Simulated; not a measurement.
FH6N3Ti···H2O

Input

```
crystal:
  periodic: [false, false, false]
  atoms:
    - { symbol: Ti, position_ang: [-0.058462, -0.636294, -0.282448] }
    - { symbol: O, position_ang: [0.57825, 0.688474, 2.47106] }
    - { symbol: H, position_ang: [-0.221747, 0.815147, 2.962671] }
    - { symbol: "N", position_ang: [1.663497, -0.146101, -0.80299] }
    - { symbol: H, position_ang: [2.419809, -0.795699, -0.928658] }
    - { symbol: H, position_ang: [1.992214, 0.796736, -0.908404] }
    - { symbol: "N", position_ang: [-1.113941, 0.892061, -0.150237] }
    - { symbol: H, position_ang: [-1.87357, 1.156416, -0.74836] }
    - { symbol: H, position_ang: [-0.937281, 1.584868, 0.554902] }
    - { symbol: "N", position_ang: [-0.768208, -1.678628, -1.651837] }
    - { symbol: H, position_ang: [-1.478623, -2.374366, -1.499448] }
    - { symbol: H, position_ang: [-0.463256, -1.685164, -2.608319] }
    - { symbol: F, position_ang: [-0.06045, -1.708096, 1.18259] }
    - { symbol: H, position_ang: [0.730669, -0.269155, 2.520579] }
basis:
  gaussian: { orbitals: def2-SVP }
hamiltonian:
  xc: hf
relax:
  f_tol: 0.03
  max_steps: 50
output:
  orbitals: {}
```

Launched as:

```sh
dft run input.yaml --threads 4 --pin off --max-ram 5120MiB --backend cpu --events-out ev --progress --plain --runs-dir out
```

The fields are those of the run's last geometry, not of the input's.

Theory: RHF/def2-SVP.

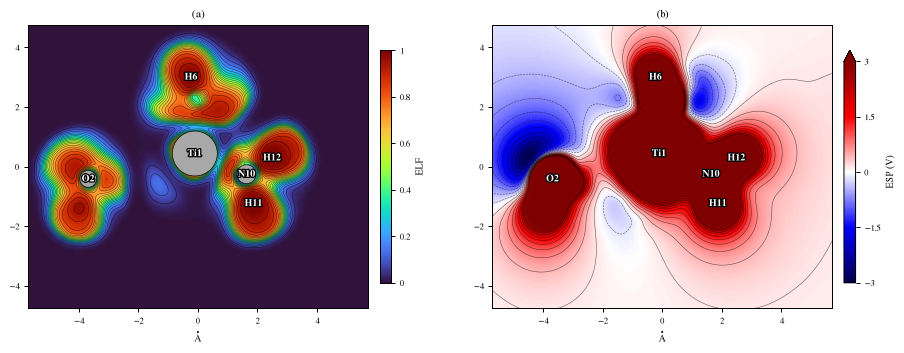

Figure 1. (a) ELF; (b) molecular electrostatic potential on the plane of atoms Ti1, N10 and H11. Grey discs cover the atomic cores in the ELF map.

Describe what can be read from this map.

The plane passes through Ti, O, H and N nuclei.
Ti–N (1.87 Å): the ELF peaks at about 0.90 in the valence shell of N, 0.6 Å from its nucleus, and is about 0.30 at the midpoint.
N–H (1.01 Å): the ELF climbs to about 1 towards the hydrogen, as it does in any bond to H; an ordinary covalent bond to hydrogen.
The ELF also peaks beside O2, away from the bonds: lone-pair regions.
Outside the dense part of the complex the potential is most negative (−3.0 V) near O2.

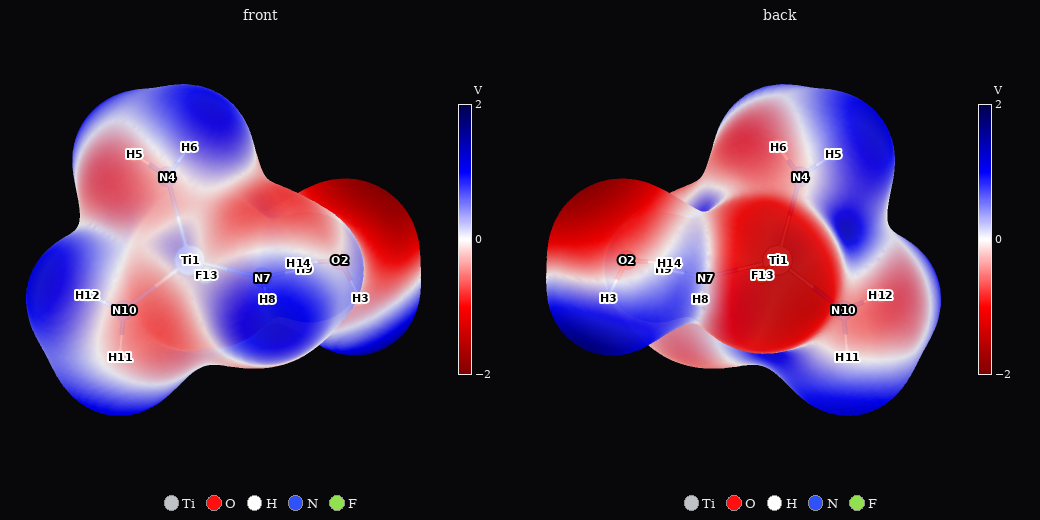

Figure 2. The electrostatic potential painted on the density surface at 0.001 e/bohr³, seen from the front and from behind; the colour scale runs from red (negative) to blue (positive).

Describe the electrostatic potential map.

The most negative region (about −1.8 V) lies over O2, the most positive (about +1.6 V) over H3. O2 is a likely acceptor of a hydrogen bond.

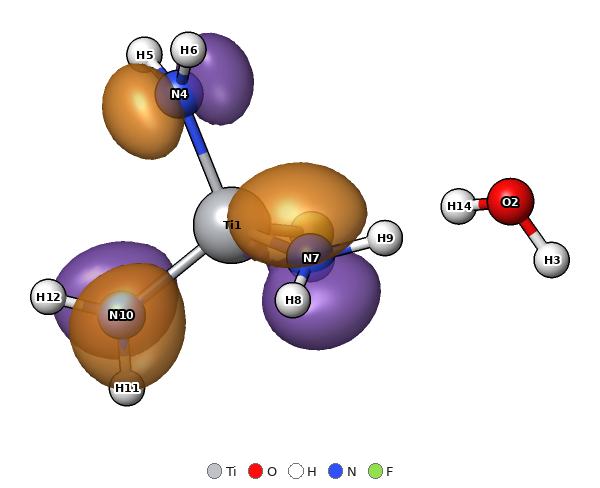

Figure 3. The HOMO at ±0.15 Å⁻³ᐟ² (orange and purple are the two phases), seen across its widest extent.

What is the character of this orbital?

By Hirshfeld shares it lies mainly on N7 (about 35 %), N10 (about 30 %), N4 (about 15 %) and Ti1 (about 15 %); largely a combination of lone pairs on N7, N10 and N4. Its energy is −10.59 eV.

Run time: a run of the calculation behind this (14 atoms in its input) took 75 s of wall time on 4 threads of Intel Xeon Platinum 8259CL (Skylake/Cascade Lake), with a peak memory of 0.43 GiB. The host was shared, and the program was a development build.
